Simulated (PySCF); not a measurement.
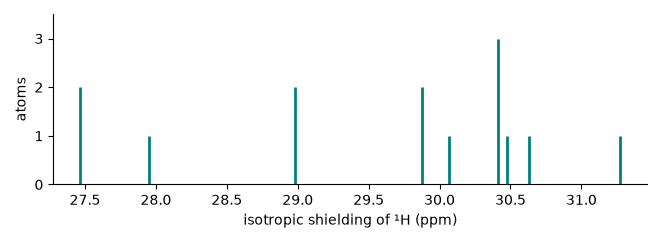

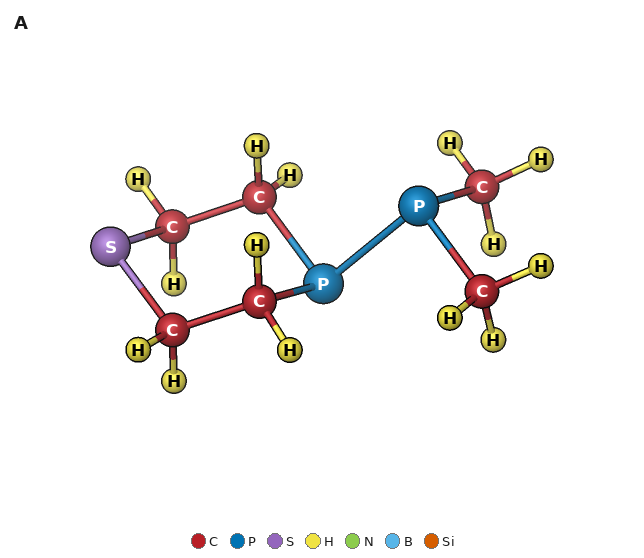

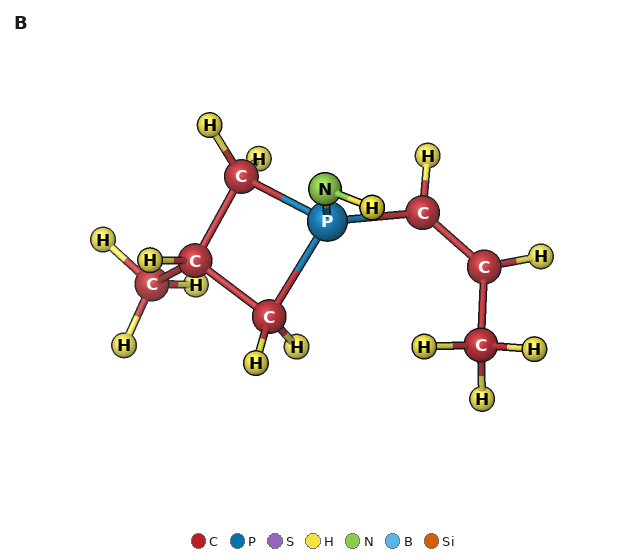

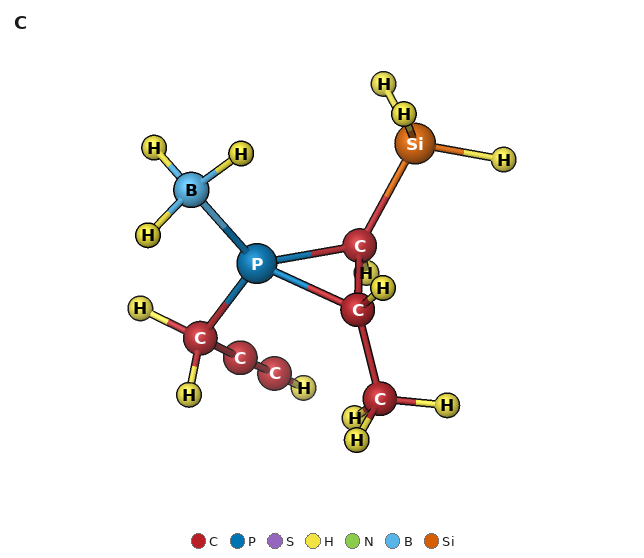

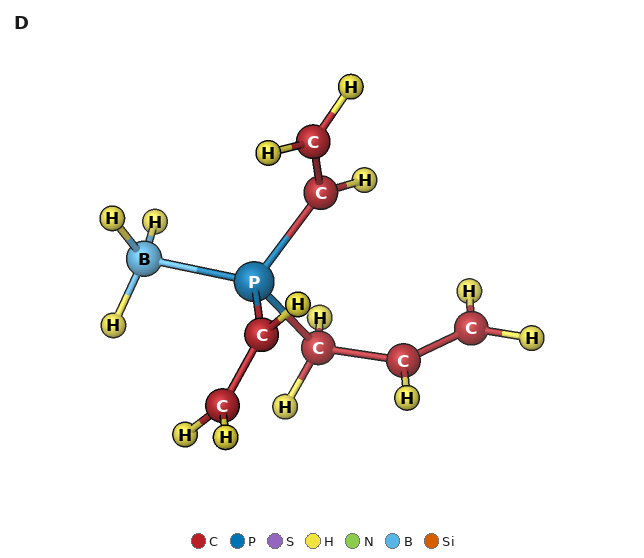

The sticks are computed shieldings of one of the molecules, for one fixed geometry (GFN2-xTB) with near-equal lines merged to their mean. Low shielding means a high chemical shift. Method: GIAO PBE0/pcSseg-1 NMR shielding, non-relativistic, gas phase (PySCF 2.14.0).

> Which molecule gives this pattern?

C, `[BH3-][P@+]1(CC#C)[C@@H](C)[C@@H]1[SiH3]`. Its 14 H atoms give lines at 27.47 (2 atoms), 27.95, 28.98 (2 atoms), 29.88 (2 atoms), 30.07, 30.41 (3 atoms), 30.48, 30.63, 31.27 ppm.

The geometry is semi-empirical. Around B, P, Si such bond lengths and angles can be off by a tenth of an ångström or more and by several degrees, and values that hang on the shape move with them.

Timing: 4 timed runs behind this (PBE0/pcSseg-1 NMR shielding; inputs of 23 atoms) took 2.3 to 2.5 min of wall time each, on one thread (processor not recorded).
